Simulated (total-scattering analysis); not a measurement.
# Nearest neighbours in liquid W

600 atoms of liquid W at 3990 K were simulated by classical molecular dynamics, EAM W potential (Zhou et al., Acta Mater. 49, 4005 (2001)). The density is 17.07 g/cm³. All curves are averages over 8.0 ps. How it was made: 600 atoms placed at random at 17.4 g/cm³, melted at 4990 K for 8 ps, cooled at 50 K/ps.

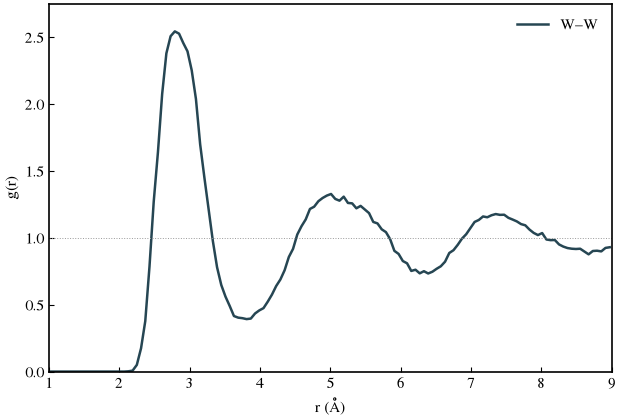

The W–W curve has its first peak at 2.80 Å and its first minimum at 3.78 Å. Counting up to there gives 12.64 W atoms around each W. g(r) doesn't fall to zero there (it stays at 0.40), so the count depends somewhat on where the shell is taken to end. At larger r the curves settle towards 1, since the order is only local.

Run time: 2.6 min on 1 thread of Intel Xeon Platinum 8375C at 2.90GHz (Ice Lake), shared host (LAMMPS, dynamics of 64987 steps in all, W, 600 atoms).
